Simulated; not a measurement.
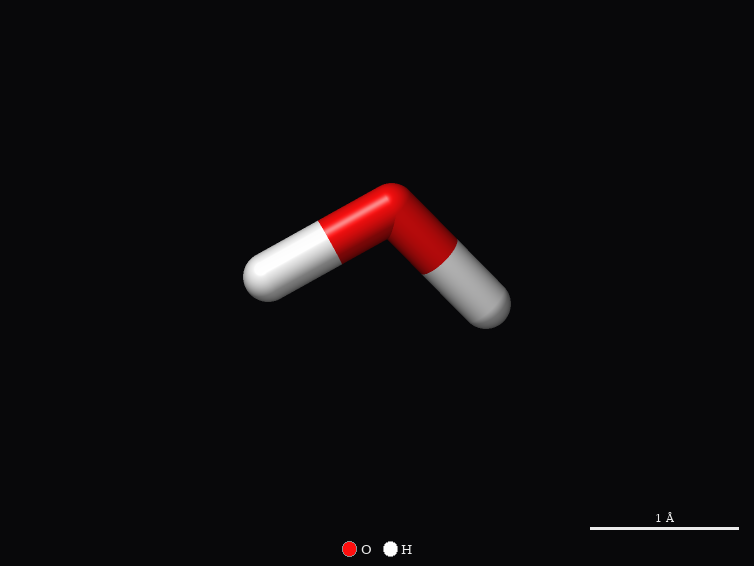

A stick model of a molecule.

> What is the molecular formula?

H₂O, 3 atoms: 2 hydrogen and 1 oxygen.

> Count the bonded pairs by element.

2 O–H. Sticks follow a distance rule.

> Which point group does it belong to?

C2v.

The parts below concern this one geometry. Atoms keep their numbers from picture to picture. The geometry was computed by an optimisation with PBE0-D4/def2-TZVP.

**Geometry**

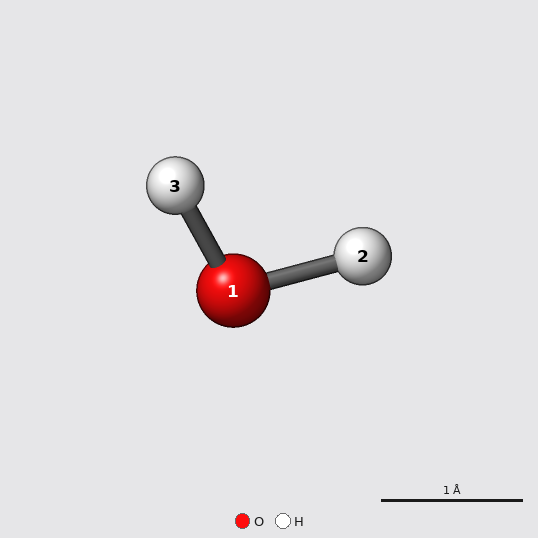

Atoms carry their numbers in the input.

> How are the neighbours of atom 1 arranged?

O1 has 2 neighbours (H2 at 0.96, H3 at 0.96 Å); the arrangement is bent.

**Electronic properties**

Properties computed with RKS PBE0-D4/def2-TZVP.

> What is the dipole moment?

2.07 D.

**Vibrations**

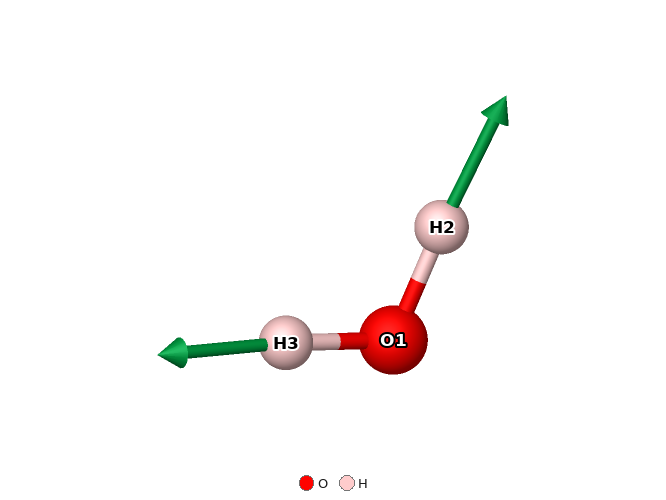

The arrows show one normal mode. Harmonic vibrations computed with RKS PBE0-D4/def2-TZVP at a stationary point of the same level.

> What kind of motion is it?

Mostly in-phase stretching of 2 O–H bonds.

> At what wavenumber does it lie?

3852 cm⁻¹; it is mode 2 of 3 counted from the lowest.

**Charges**

The questions are on Mulliken charges. Method: RKS PBE0-D4/def2-TZVP.

List the Mulliken charges.

```json
{"atom": "O1", "value (e)": "−0.65"}
{"atom": "H2", "value (e)": "0.32"}
{"atom": "H3", "value (e)": "0.32"}
```

Mulliken values depend strongly on the basis set and can even reverse the polarity of a bond.

Wall times with 3 atoms in the input: PBE0-D4/def2-TZVP vibrational analysis, 0.8 s; PBE0-D4/def2-TZVP relaxation, 0.85 s. They ran on 2 threads (processor not recorded). Launch command: `dft run in.yaml --threads 2 --pin off --events-out ev --progress --plain --max-ram 4352MiB`. This isn't a like-for-like benchmark. The program was a development build.
